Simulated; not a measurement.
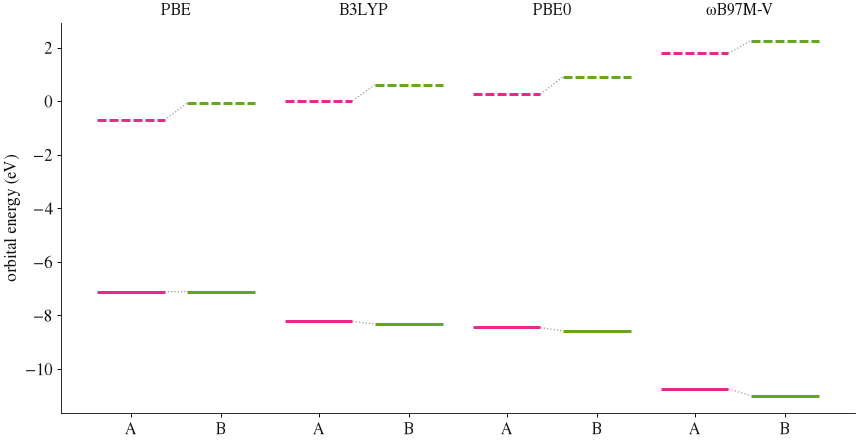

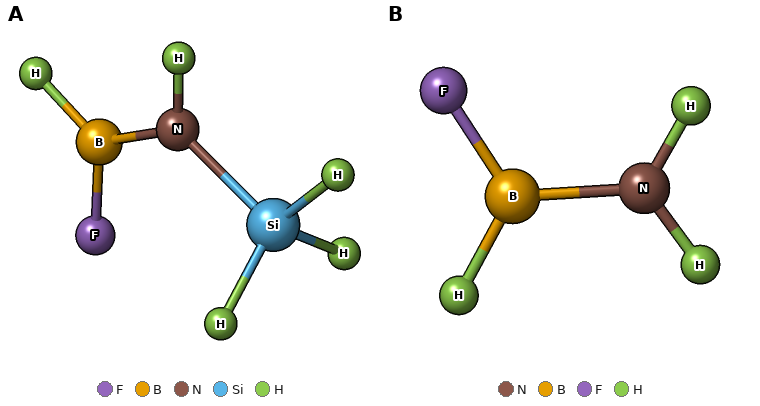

One change: A, BSiNH₅F (SMILES FBN[SiH3]), becomes B, BNH₃F (SMILES NBF). SiH₃ on N is replaced by H. HOMO (solid) and LUMO (dashed) computed in def2-TZVPP at PBE0-D4/def2-TZVP geometries, both minima by their frequencies, gas phase. Empty levels above zero depend strongly on the basis.

Q: What does the change do to HOMO and LUMO?

A: PBE: the HOMO hardly moves, the LUMO rises by 0.64 eV, and the separation goes from 6.40 to 7.05 eV. B3LYP: the HOMO falls by 0.10 eV, the LUMO rises by 0.61 eV, and the separation goes from 8.24 to 8.94 eV. PBE0: the HOMO falls by 0.13 eV, the LUMO rises by 0.66 eV, and the separation goes from 8.71 to 9.50 eV. ωB97M-V: the HOMO falls by 0.24 eV, the LUMO rises by 0.48 eV, and the separation goes from 12.54 to 13.25 eV.

Q: Do the functionals agree on the effect?

A: They agree on the direction for both levels; the HOMO shift lies between −0.24 and −0.01 eV and the LUMO shift between 0.48 and 0.66 eV, while the separations themselves differ by up to 6.2 eV between functionals.

Note: one conformer of each flexible molecule.
